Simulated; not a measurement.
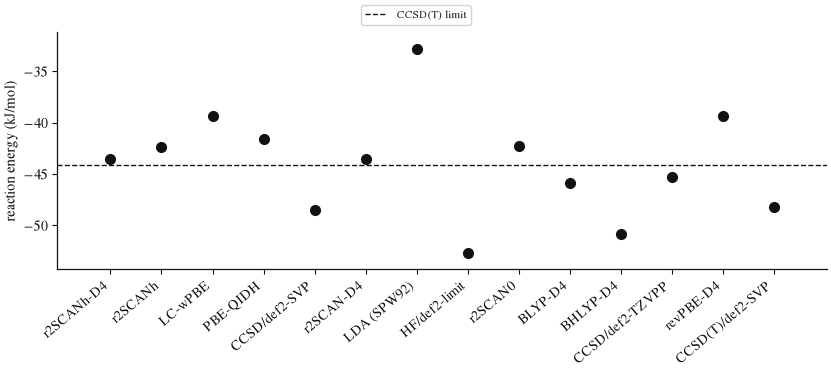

Electronic reaction energy of GeNH₅ ([NH2][GeH3]) + SiH₃O₂F (O[SiH](O)F) → GeSiH₅O₂F (O[SiH](F)[O][GeH3]) + NH₃ (N) (SMILES in brackets) at several levels (functionals in def2-TZVPP unless a basis is named), isolated molecules at PBE0-D4 triple-zeta geometries, minima by their frequencies, no zero-point or thermal terms. The line is frozen-core CCSD(T) at the basis limit (MP2 extrapolated from triple and quadruple zeta, plus CCSD(T) less MP2 in a smaller set). PBE-QIDH holds a correlation term that converges slowly with the basis, so part of the distance to the limit is basis error. No dispersion term is added to r2SCANh, LC-wPBE, PBE-QIDH and r2SCAN0. The distance of CCSD/def2-SVP, CCSD/def2-TZVPP and CCSD(T)/def2-SVP to the limit includes basis error.

**What range do the values span, the line included?**

From −52.7 kJ/mol (HF/def2-limit) to −32.8 kJ/mol (LDA (SPW92)).

**Which level comes closest to the line (CCSD(T) limit), and which misses most?**

Closest r2SCANh-D4 (−43.5 kJ/mol) and r2SCAN-D4 (−43.5 kJ/mol), against −44.1 kJ/mol; farthest LDA (SPW92) (−32.8 kJ/mol).

Known limits of this run: no scalar relativity up to krypton; outer-core shells are correlated without core-valence functions, which makes the correlated values less sure; one conformer of each flexible molecule.
